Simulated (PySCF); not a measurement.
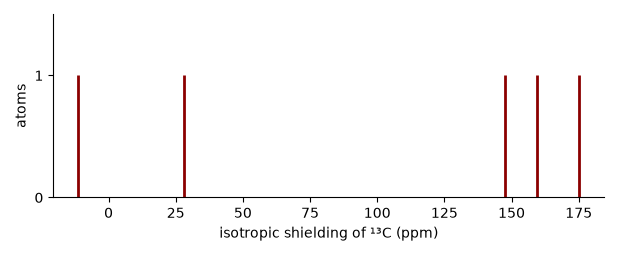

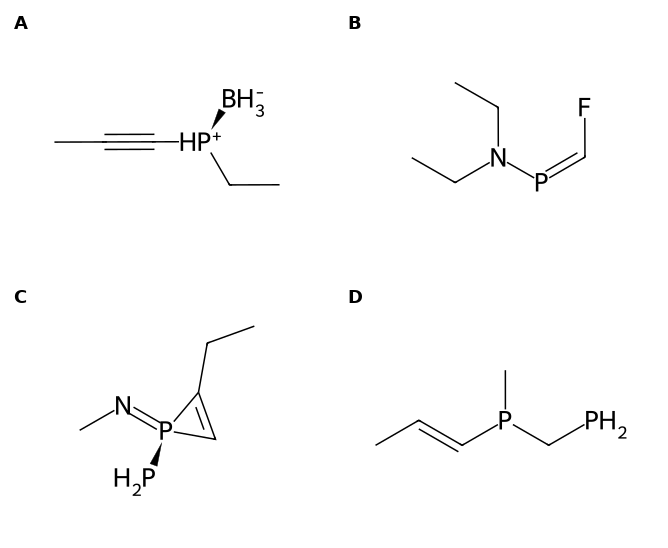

The sticks are computed shieldings of one of the molecules, for one fixed geometry (GFN2-xTB) with near-equal lines merged to their mean. Low shielding means a high chemical shift. Method: GIAO PBE0/pcSseg-1 NMR shielding, non-relativistic, gas phase (PySCF 2.14.0).

> Which molecule gives this pattern?

C, `CCC1=C[P@]1(P)=NC`. Its 5 C atoms give lines at −11.3, 28.1, 147.5, 159.6, 175.1 ppm.

The geometry is semi-empirical. Around B, P such bond lengths and angles can be off by a tenth of an ångström or more and by several degrees, and values that hang on the shape move with them.

Timing: 4 timed runs behind this (PBE0/pcSseg-1 NMR shielding; inputs of 19 atoms) needed 78 s to 2 min of wall time each, on one thread (processor not recorded).
